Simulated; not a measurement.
**CH₅BrGe (SMILES [GeH3][CH2]Br): density, localisation and related maps**

Input file:

```
crystal:
  periodic: [false, false, false]
  atoms:
    - {symbol: Ge, position_ang: [-0.568749, 0.625859, -0.492719]}
    - {symbol: C, position_ang: [0.499424, -0.563269, 0.646663]}
    - {symbol: Br, position_ang: [1.687275, -1.657766, -0.430982]}
    - {symbol: H, position_ang: [-1.405459, -0.224764, -1.456328]}
    - {symbol: H, position_ang: [0.374711, 1.547250, -1.275786]}
    - {symbol: H, position_ang: [-1.495864, 1.465840, 0.405725]}
    - {symbol: H, position_ang: [1.129058, -0.002446, 1.334227]}
    - {symbol: H, position_ang: [-0.128196, -1.247805, 1.213401]}
basis:
  gaussian: {orbitals: def2-TZVPP}
hamiltonian: {xc: pbe0, dispersion: d4}
output: {orbitals: {seedname: orbitals}}
```

Run with:

```sh
dft run in.yaml --threads 4 --pin off --events-out ev --progress --plain --max-ram 10444MiB
```

Geometry: PBE0-D4/def2-TZVP.

All numbers below come from RKS PBE0-D4/def2-TZVPP.

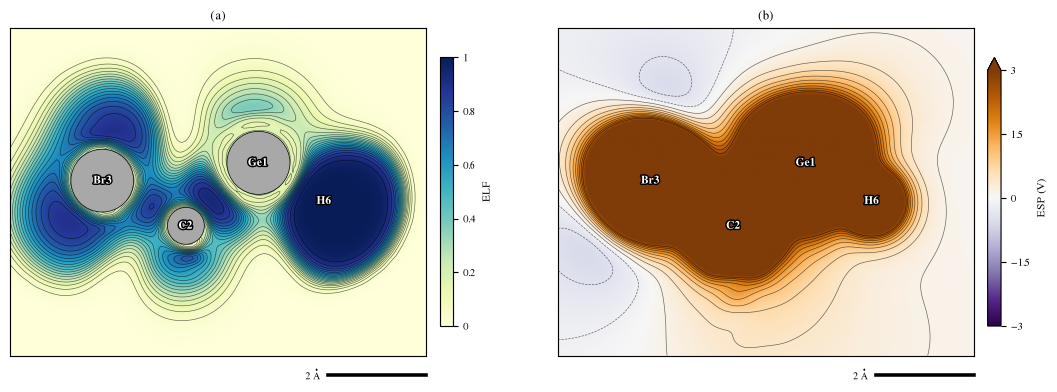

Figure 1. (a) ELF; (b) electrostatic potential on the plane of atoms Ge1, C2 and Br3. Grey discs cover the atomic cores in the ELF map.

What do the fields say about this system?

- The section cuts through Ge, C, Br and H sites.
- C–Br (1.94 Å): the ELF peaks at about 0.85 between the atoms, as expected for a shared electron pair.
- C–Ge (1.96 Å): the ELF peaks at about 0.95 in the valence shell of C, 0.7 Å from its nucleus, and is about 0.70 at the midpoint.
- Ge–H (1.54 Å): the ELF climbs to about 1 towards the hydrogen.
- The ELF also peaks beside Br3, away from the bonds: lone-pair regions.
- In this plane, outside the dense part of the molecule, the potential is most negative (−0.6 V) near Br3.

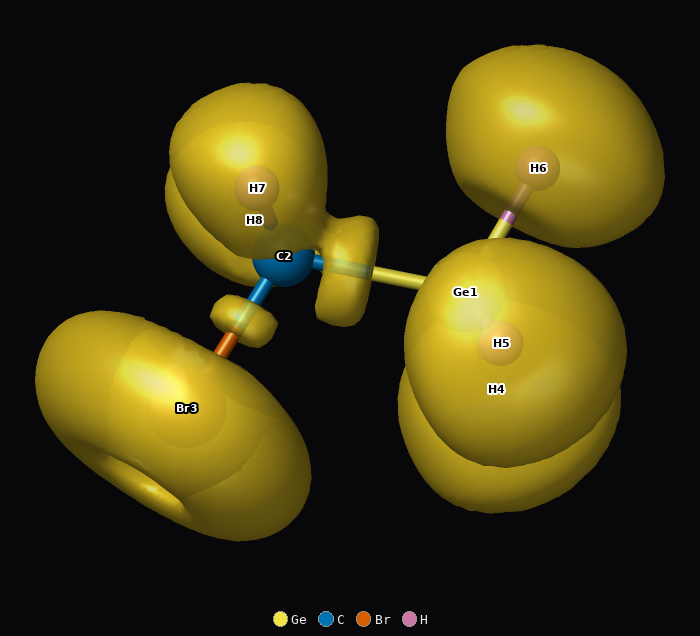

Figure 2. Isosurface of the electron localisation function at 0.75 (yellow), seen at a tilt. Core shells and regions of very low density are left out.

Identify the bonds, lone pairs and shells in this picture.

The surface consists of one region between bonded Br–C atoms (shared pairs), three regions around hydrogen nuclei, one ring or bowl of non-bonding electrons around Br and one joined region spread over several atoms (C, H), in which their bonds and any lone pairs are merged.

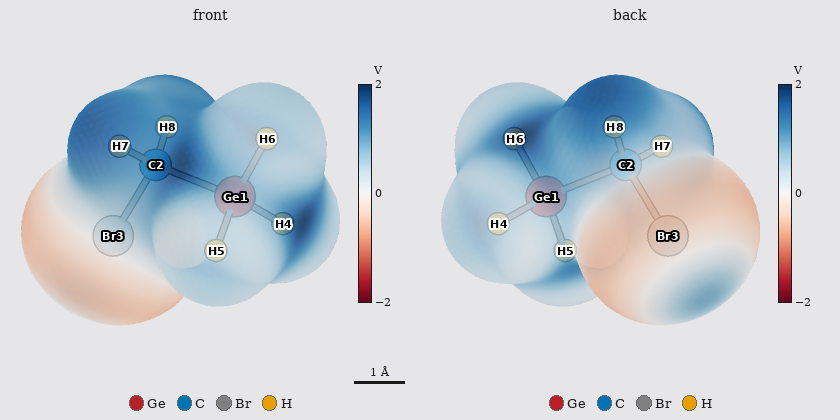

Figure 3. The electrostatic potential painted on the density surface at 0.004 e/bohr³, seen from the front and from behind; red is negative and blue positive.

Where is the surface potential most negative and most positive?

The most negative region (about −0.6 V, or −14 kcal/mol for a unit charge) lies over Br3, the most positive (about +1.9 V, or +44 kcal/mol for a unit charge) over Ge1. Br3 shows a σ-hole: about +1.0 V, or +23 kcal/mol for a unit charge at the tip opposite its bond, against about −0.5 V, or −12 kcal/mol for a unit charge on its flanks.

Timing: the PBE0-D4/def2-TZVPP single point behind this (8 atoms in its input) took 1.8 s of wall time on 4 threads of Arm Neoverse V2. The host was shared, and the program was a development build.
